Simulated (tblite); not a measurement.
## C6H13NOSi2: geometry relaxation

- system: C6H13NOSi2
- method: GFN2-xTB geometry optimisation, gas phase (tblite 0.8.0)

It belongs to a series of runs on one base structure; here: SiH2 inserted into a C-Si bond.

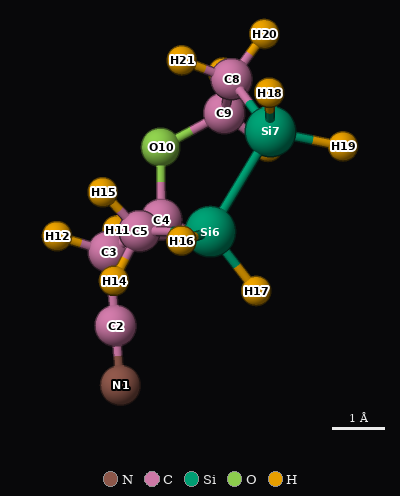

*The starting structure (ball-and-stick view, seen at an oblique angle; atoms are numbered from 1 in the order of the input).*

Bond lengths as drawn: C–C 1.46 to 1.56 Å, C–H 1.09 to 1.11 Å, C–N 1.17 Å, C–O 1.42 to 1.44 Å, C–Si 1.86 to 1.87 Å, H–Si 1.49 to 1.50 Å and Si–Si 2.29 Å.

### The input
```
{"job": {"kind": "relax", "xc": "GFN2-xTB", "basis": "xTB"}, "charge": 0, "multiplicity": 1}
N      4.027100     1.752000    -0.681200
C      3.207200     1.010800    -1.058000
C      2.191300     0.062500    -1.498200
C      0.902200     0.179700    -0.660300
C      1.097000    -0.491100     0.733100
Si     0.014200     0.161200     2.109600
Si    -2.181700    -0.008300     1.472100
C     -2.241700    -0.735800    -0.235500
C     -1.423300    -0.027500    -1.308100
O     -0.107100    -0.550700    -1.376800
H      1.936600     0.276100    -2.552300
H      2.559600    -0.965300    -1.485300
H      0.622800     1.233400    -0.557300
H      2.132600    -0.346800     1.067900
H      0.935900    -1.562900     0.644800
H      0.277500    -0.609200     3.368000
H      0.362400     1.590900     2.358400
H     -2.952300    -0.871200     2.419700
H     -2.807400     1.341300     1.455400
H     -3.296100    -0.716300    -0.537400
H     -1.954500    -1.788300    -0.185900
H     -1.880200    -0.251600    -2.280300
H     -1.427000     1.075800    -1.202400
```

The first line tells a small driver script what to run in tblite; the rest is the geometry in Å.

Run on 1 CPU thread, shared host.

Launch command:
```bash
OMP_NUM_THREADS=1 python <driver script> task.json out
```

### Output
```
step      E/eV     max force
  0    -812.42251    3.015
  1    -812.36427    8.737
  2    -812.58288    0.780
  3    -812.60736    0.507
  4    -812.63206    0.255
  5    -812.64123    0.213
  6    -812.65094    0.183
  7    -812.65821    0.196
  8    -812.66438    0.181
  9    -812.66864    0.127
 10    -812.67211    0.109
 11    -812.67517    0.115
 12    -812.67766    0.110
 13    -812.67921    0.072
 14    -812.68008    0.077
 15    -812.68068    0.068
 16    -812.68129    0.062
 17    -812.68192    0.061
 18    -812.68257    0.058
 19    -812.68318    0.055
 20    -812.68370    0.060
 21    -812.68416    0.065
 22    -812.68460    0.057
 23    -812.68513    0.057
 24    -812.68575    0.052
 25    -812.68636    0.061
 26    -812.68685    0.058
 27    -812.68725    0.043
 28    -812.68766    0.050
 29    -812.68817    0.063
 30    -812.68880    0.064
 31    -812.68950    0.063
 32    -812.69015    0.050
 33    -812.69069    0.061
 34    -812.69114    0.060
 35    -812.69152    0.047
 36    -812.69184    0.047
 37    -812.69213    0.034
 38    -812.69239    0.039
 39    -812.69264    0.036
 40    -812.69287    0.033
 41    -812.69311    0.040
 42    -812.69339    0.054
 43    -812.69375    0.060
 44    -812.69418    0.053
 45    -812.69463    0.041
 46    -812.69505    0.046
 47    -812.69543    0.044
 48    -812.69580    0.047
 49    -812.69620    0.046
 50    -812.69659    0.044
 51    -812.69695    0.036
 52    -812.69723    0.036
 53    -812.69745    0.036
 54    -812.69766    0.033
 55    -812.69791    0.040
 56    -812.69818    0.043
 57    -812.69844    0.045
 58    -812.69864    0.034
 59    -812.69879    0.030
 60    -812.69892    0.031
 61    -812.69903    0.028
 62    -812.69913    0.021
 63    -812.69922    0.025
 64    -812.69932    0.035
 65    -812.69945    0.040
 66    -812.69958    0.033
 67    -812.69967    0.022
 68    -812.69974    0.018
 69    -812.69980    0.022
 70    -812.69986    0.021
 71    -812.69992    0.018
 72    -812.69998    0.019
 73    -812.70004    0.017
 74    -812.70011    0.025
 75    -812.70022    0.027
 76    -812.70035    0.024
 77    -812.70048    0.027
 78    -812.70062    0.028
 79    -812.70077    0.036
 80    -812.70096    0.032
 81    -812.70118    0.038
 82    -812.70144    0.045
 83    -812.70179    0.046
 84    -812.70224    0.059
 85    -812.70277    0.051
 86    -812.70301    0.139
 87    -812.70341    0.058
 88    -812.70407    0.055
 89    -812.70462    0.062
 90    -812.70527    0.052
 91    -812.70596    0.049
 92    -812.70694    0.056
 93    -812.70758    0.135
 94    -812.70712    0.181
 95    -812.70886    0.063
 96    -812.70948    0.070
 97    -812.71036    0.070
 98    -812.71133    0.076
 99    -812.71184    0.065
100    -812.71257    0.042
101    -812.71310    0.110
102    -812.71376    0.048
103    -812.71412    0.228
104    -812.71471    0.060
105    -812.71510    0.046
106    -812.71561    0.061
107    -812.71598    0.043
108    -812.71636    0.043
109    -812.71660    0.045
110    -812.71677    0.050
111    -812.71699    0.031
112    -812.71725    0.047
113    -812.71745    0.046
114    -812.71765    0.036
115    -812.71785    0.025
116    -812.71806    0.028
117    -812.71827    0.035
118    -812.71849    0.046
119    -812.71874    0.047
120    -812.71902    0.045
121    -812.71929    0.037
122    -812.71952    0.034
123    -812.71974    0.028
124    -812.71999    0.043
125    -812.72021    0.037
126    -812.72044    0.036
127    -812.72075    0.035
128    -812.72114    0.044
129    -812.72174    0.056
130    -812.72236    0.047
131    -812.72282    0.073
132    -812.72314    0.054
133    -812.72350    0.043
134    -812.72402    0.054
135    -812.72457    0.055
136    -812.72551    0.066
137    -812.72683    0.075
138    -812.72842    0.083
139    -812.72862    0.203
140    -812.73060    0.130
141    -812.73178    0.101
142    -812.73325    0.168
143    -812.73492    0.322
144    -812.73647    0.147
145    -812.73858    0.090
146    -812.73973    0.201
147    -812.74321    0.236
148    -812.74535    0.176
149    -812.74693    0.218
150    -812.75051    0.085
151    -812.75309    0.082
152    -812.75806    0.114
153    -812.76096    0.216
154    -812.76509    0.126
155    -812.76762    0.152
156    -812.77023    0.136
157    -812.77191    0.118
158    -812.77521    0.106
159    -812.77747    0.118
160    -812.77933    0.135
161    -812.78067    0.155
162    -812.78198    0.082
163    -812.78313    0.086
164    -812.78412    0.130
165    -812.78470    0.067
166    -812.78506    0.060
167    -812.78540    0.036
168    -812.78576    0.036
169    -812.78609    0.040
170    -812.78641    0.049
171    -812.78675    0.055
172    -812.78707    0.065
173    -812.78735    0.076
174    -812.78761    0.064
175    -812.78791    0.052
176    -812.78832    0.054
177    -812.78884    0.044
178    -812.78947    0.048
179    -812.79018    0.050
180    -812.79097    0.061
181    -812.79185    0.060
182    -812.79258    0.096
183    -812.79316    0.063
184    -812.79357    0.060
185    -812.79395    0.033
186    -812.79422    0.030
187    -812.79451    0.029
188    -812.79469    0.023
189    -812.79481    0.023
190    -812.79489    0.020
191    -812.79496    0.018
192    -812.79502    0.014
193    -812.79506    0.013
194    -812.79510    0.012
195    -812.79513    0.011
196    -812.79515    0.010
```

### Trajectory as extended XYZ (Å, eV, eV/Å), 5 of the 197 frames kept, from step=0 to step=196
```
23
Properties=species:S:1:pos:R:3:forces:R:3 step=0 energy=-812.42251
N     4.0271    1.7520   -0.6812   -2.1580  -1.8590  -0.9890
C     3.2072    1.0108   -1.0580    1.6080   1.1320   0.7970
C     2.1913    0.0625   -1.4982    0.1580   0.6120  -0.3390
C     0.9022    0.1797   -0.6603   -0.1940  -1.2800   0.4560
C     1.0970   -0.4911    0.7331    0.7770   0.3570  -0.3880
Si    0.0142    0.1612    2.1096   -0.4590   0.5450   1.0620
Si   -2.1817   -0.0083    1.4721   -0.1000   0.5380   1.3790
C    -2.2417   -0.7358   -0.2355   -0.8280  -0.2370  -0.4350
C    -1.4233   -0.0275   -1.3081    0.1330  -0.2600  -0.2400
O    -0.1071   -0.5507   -1.3768    0.1990   1.0220   0.0860
H     1.9366    0.2761   -2.5523    0.1010   0.1030   0.2740
H     2.5596   -0.9653   -1.4853    0.1190   0.0710   0.2250
H     0.6228    1.2334   -0.5573   -0.0320   0.0190  -0.0070
H     2.1326   -0.3468    1.0679   -0.0200  -0.0830  -0.2910
H     0.9359   -1.5629    0.6448    0.1130  -0.0690  -0.2750
H     0.2775   -0.6092    3.3680    0.0810   0.2680  -0.4540
H     0.3624    1.5909    2.3584    0.0660  -0.3810  -0.0310
H    -2.9523   -0.8712    2.4197    0.0850   0.2650  -0.3920
H    -2.8074    1.3413    1.4554   -0.0300  -0.3090  -0.0530
H    -3.2961   -0.7163   -0.5374    0.1180  -0.1310  -0.1860
H    -1.9545   -1.7883   -0.1859    0.0450   0.0680  -0.2560
H    -1.8802   -0.2516   -2.2803    0.1450  -0.0150  -0.0930
H    -1.4270    1.0758   -1.2024    0.0720  -0.3750   0.1490
23
Properties=species:S:1:pos:R:3:forces:R:3 step=49 energy=-812.69620
N     3.9854    1.6187   -0.5837    0.0290   0.0080  -0.0210
C     3.1815    0.9317   -1.0188   -0.0050   0.0160   0.0260
C     2.1412    0.0842   -1.5291    0.0050  -0.0080  -0.0060
C     0.8972    0.1337   -0.6101   -0.0250   0.0210  -0.0200
C     1.2192   -0.4428    0.7692   -0.0050  -0.0120  -0.0050
Si    0.0335    0.1670    2.1338    0.0120   0.0150   0.0350
Si   -2.1814   -0.0033    1.4868   -0.0110  -0.0020  -0.0030
C    -2.3543   -0.7326   -0.2711    0.0160   0.0100   0.0110
C    -1.4244   -0.0931   -1.3059   -0.0150  -0.0100   0.0080
O    -0.1119   -0.6102   -1.2601   -0.0220   0.0060  -0.0170
H     1.8671    0.4165   -2.5336   -0.0080   0.0040  -0.0150
H     2.5058   -0.9437   -1.5925   -0.0170  -0.0240   0.0130
H     0.5881    1.1870   -0.5208   -0.0080   0.0240   0.0160
H     2.2405   -0.1679    1.0363    0.0200   0.0020   0.0010
H     1.1937   -1.5294    0.6790    0.0240  -0.0260   0.0200
H     0.3875   -0.5805    3.3469   -0.0140  -0.0070  -0.0040
H     0.4082    1.5706    2.3742    0.0000  -0.0040   0.0090
H    -3.0215   -0.8276    2.3662    0.0120  -0.0030  -0.0080
H    -2.8217    1.3234    1.4346   -0.0060  -0.0040  -0.0060
H    -3.3820   -0.6106   -0.6169    0.0170   0.0020  -0.0060
H    -2.1523   -1.8048   -0.2677   -0.0090   0.0100  -0.0050
H    -1.7888   -0.3279   -2.3147    0.0050   0.0130   0.0090
H    -1.4154    1.0005   -1.1918    0.0050  -0.0330  -0.0310
23
Properties=species:S:1:pos:R:3:forces:R:3 step=98 energy=-812.71133
N     4.0087    1.6333   -0.9759   -0.0280  -0.0010   0.0130
C     3.1432    0.9315   -1.2334    0.0300   0.0220  -0.0090
C     2.0502    0.0575   -1.5547   -0.0040   0.0020   0.0010
C     0.9134    0.1475   -0.5060   -0.0080  -0.0130  -0.0070
C     1.3846   -0.2629    0.8854   -0.0070  -0.0010   0.0090
Si    0.0152    0.0028    2.2013    0.0150   0.0110   0.0190
Si   -2.1737    0.0151    1.4193   -0.0060   0.0130  -0.0110
C    -2.4536   -0.6457   -0.3520   -0.0070  -0.0270  -0.0250
C    -1.3611   -0.1811   -1.3074    0.0140  -0.0400  -0.0060
O    -0.1225   -0.7283   -0.8989   -0.0220   0.0730   0.0030
H     1.6609    0.3268   -2.5417   -0.0080   0.0000   0.0160
H     2.4154   -0.9716   -1.5988   -0.0090  -0.0260   0.0270
H     0.5515    1.1874   -0.4821    0.0020  -0.0080   0.0000
H     2.2832    0.3011    1.1407   -0.0250  -0.0110  -0.0040
H     1.6648   -1.3165    0.8425    0.0080   0.0100  -0.0090
H     0.2498   -0.9988    3.2524    0.0050   0.0000  -0.0350
H     0.3068    1.3120    2.8162    0.0010  -0.0200  -0.0270
H    -3.0859   -0.7513    2.2794    0.0020   0.0040   0.0020
H    -2.7023    1.3917    1.3772    0.0110   0.0240   0.0320
H    -3.4229   -0.3361   -0.7435    0.0080   0.0360   0.0190
H    -2.4515   -1.7357   -0.3479    0.0210  -0.0180  -0.0190
H    -1.5650   -0.5354   -2.3284    0.0160  -0.0020   0.0170
H    -1.3138    0.9155   -1.3335   -0.0110  -0.0290  -0.0040
23
Properties=species:S:1:pos:R:3:forces:R:3 step=147 energy=-812.74321
N     3.6195    2.0173   -1.3681    0.1660   0.1630   0.0370
C     2.9458    1.0970   -1.4202   -0.1570  -0.1520  -0.0650
C     2.0482   -0.0224   -1.4874   -0.0780  -0.0080   0.0240
C     0.9138    0.1428   -0.4442    0.0070  -0.0240   0.0010
C     1.4366   -0.0237    0.9759    0.0130   0.0700  -0.0230
Si   -0.0170   -0.3437    2.1838   -0.0210  -0.0190   0.0110
Si   -2.1179    0.2306    1.3840    0.0240   0.0450  -0.0670
C    -2.4802   -0.5036   -0.3505    0.0100  -0.0360   0.0190
C    -1.2935   -0.3686   -1.2992    0.0300  -0.0090   0.0400
O    -0.1037   -0.8140   -0.6675   -0.0060   0.0360   0.0120
H     1.6261   -0.0781   -2.4944   -0.0310   0.0300  -0.0270
H     2.5943   -0.9482   -1.2928    0.0010  -0.0160   0.0120
H     0.4913    1.1545   -0.5525    0.0280  -0.0070   0.0120
H     2.0240    0.8583    1.2356   -0.0570  -0.0280   0.0300
H     2.1165   -0.8736    1.0184    0.0130  -0.0370  -0.0520
H     0.0621   -1.7583    2.5701    0.0020  -0.0390  -0.0180
H     0.3470    0.4238    3.3846   -0.0440   0.0130   0.0600
H    -3.2340   -0.2323    2.2242    0.0610   0.0130  -0.0020
H    -2.2824    1.6930    1.2711   -0.0140  -0.0070  -0.0420
H    -3.3515   -0.0299   -0.8033    0.0300  -0.0030  -0.0260
H    -2.7168   -1.5623   -0.2498    0.0030  -0.0390   0.0500
H    -1.4427   -0.9790   -2.2029    0.0030   0.0530   0.0640
H    -1.1901    0.6790   -1.6049    0.0180   0.0010  -0.0510
23
Properties=species:S:1:pos:R:3:forces:R:3 step=196 energy=-812.79515
N     3.6590    2.0157   -1.2644   -0.0030  -0.0070  -0.0020
C     2.9215    1.1485   -1.3703   -0.0020   0.0040   0.0040
C     1.9715    0.0768   -1.4902    0.0020  -0.0010   0.0030
C     0.8804    0.1837   -0.4019    0.0020   0.0000   0.0030
C     1.4289    0.0528    1.0104    0.0040   0.0010  -0.0010
Si   -0.0335   -0.4996    2.1184    0.0040  -0.0070   0.0060
Si   -2.0212    0.4013    1.3335    0.0040   0.0000  -0.0010
C    -2.4528   -0.5163   -0.2908    0.0000   0.0010   0.0020
C    -1.2704   -0.5241   -1.2553   -0.0010   0.0000  -0.0020
O    -0.0695   -0.8519   -0.5793    0.0010  -0.0010  -0.0020
H     1.5125    0.1198   -2.4832    0.0010  -0.0010   0.0010
H     2.4877   -0.8816   -1.3866    0.0000   0.0000   0.0000
H     0.3842    1.1609   -0.5021    0.0020   0.0060  -0.0020
H     1.8759    0.9945    1.3234    0.0030   0.0030  -0.0020
H     2.2178   -0.6984    1.0329   -0.0050  -0.0010   0.0030
H    -0.0383   -1.9679    2.1361    0.0030   0.0000   0.0000
H     0.3118   -0.0688    3.4843   -0.0010  -0.0010  -0.0020
H    -3.1804    0.2262    2.2162    0.0000   0.0020  -0.0010
H    -1.9724    1.8388    1.0052   -0.0020   0.0030  -0.0030
H    -3.3143   -0.0841   -0.7984   -0.0070  -0.0020   0.0010
H    -2.7094   -1.5479   -0.0485   -0.0040  -0.0070   0.0040
H    -1.4175   -1.2756   -2.0415    0.0040  -0.0010  -0.0060
H    -1.1762    0.4561   -1.7375   -0.0040   0.0070  -0.0020
```

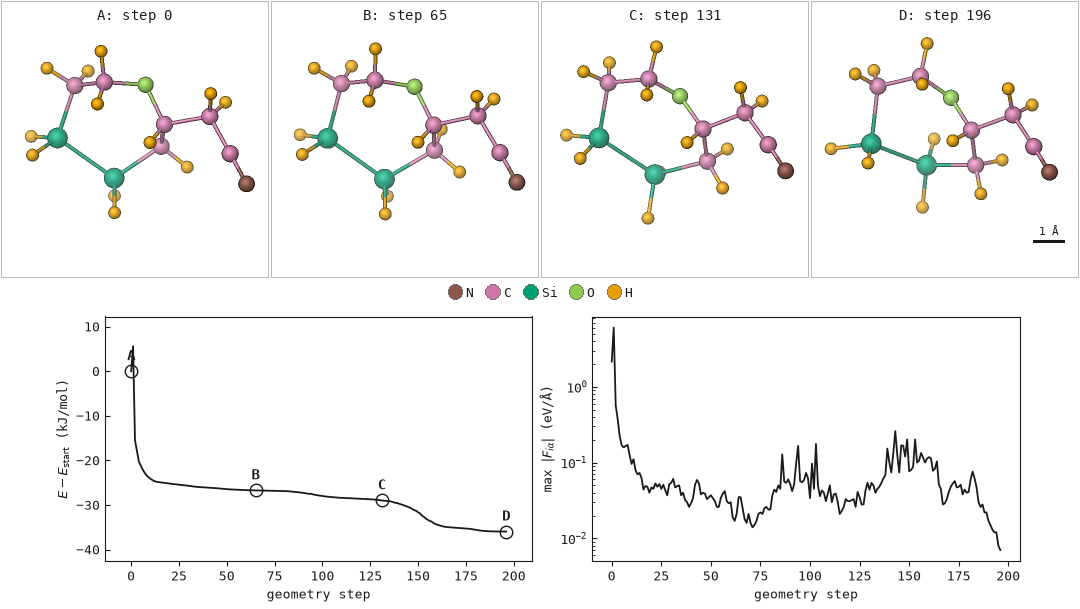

*Frames of the relaxation (ball-and-stick view, seen at a tilt) above the curves, on which the letters mark them (steps are counted from 0).*

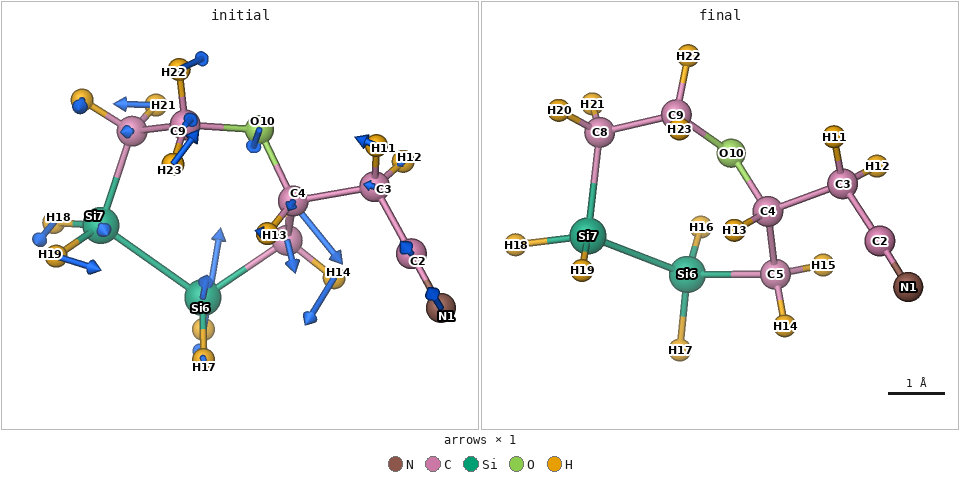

*Before (left) and after (right) the relaxation, at one scale (ball-and-stick view, seen at a tilt). The blue arrows give the displacements, at true length.*

Over 196 geometry steps the energy falls by 36.0 kJ/mol. The largest force component goes from 2.2 to 0.007 eV/Å. The atom that moves furthest after the best rigid fit is H17 (2.06 Å). By element the largest moves are H 2.06 Å, O 0.83 Å, N 0.73 Å, Si 0.70 Å, C 0.68 Å. Among the contacts that change: Si7–C8 1.857 → 1.915 Å, C5–Si6 1.869 → 1.916 Å, C4–C5 1.559 → 1.521 Å, Si6–H16 1.499 → 1.468 Å. Among the angles that change: C4–C5–Si6 115.8° → 106.7°, Si7–C8–H20 106.1° → 112.5°, Si6–Si7–H19 109.8° → 115.2°. (Atoms are counted from 1 in the order of the input.)

### Results in brief

| quantity | value |
| --- | --- |
| outcome | converged |
| total energy | −812.7951 eV |
| wall time | 3.9 s |
| peak memory | 0.18 GiB |

Hardware: one thread of Arm Neoverse N1. The machine was shared with other jobs.
